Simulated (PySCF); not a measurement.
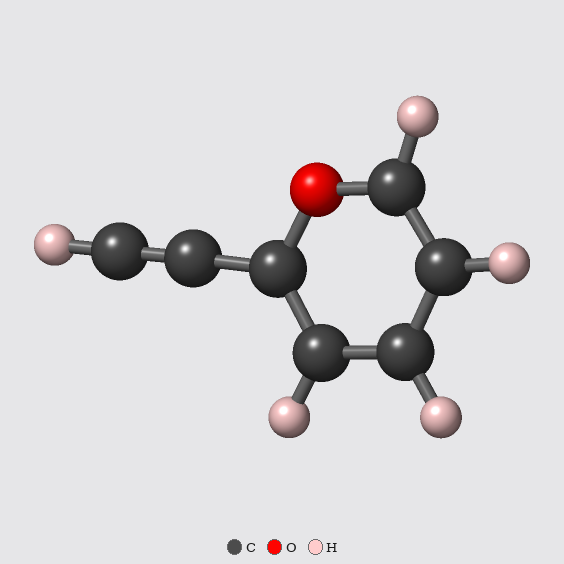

Figure made from data computed with PySCF.

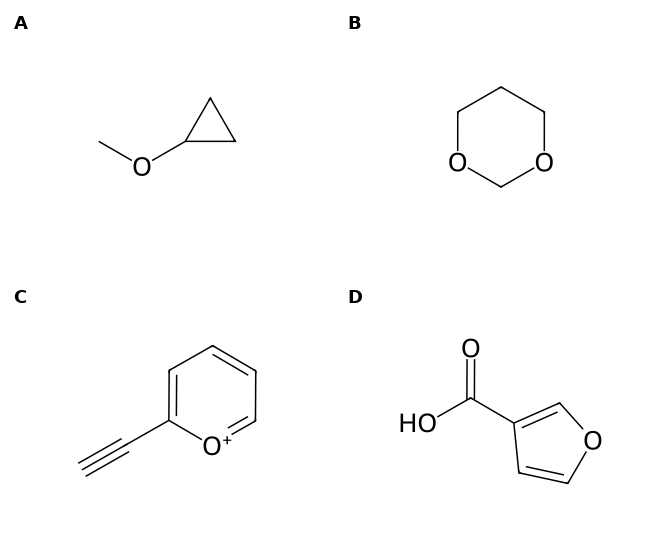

Which structural formula matches the 3D model?

C, `C#Cc1cccc[o+]1`.

Cost: 4 timed runs behind this (inputs of 12 to 14 atoms) took 49 s to 3.6 min of wall time each, on one thread (processor not recorded).
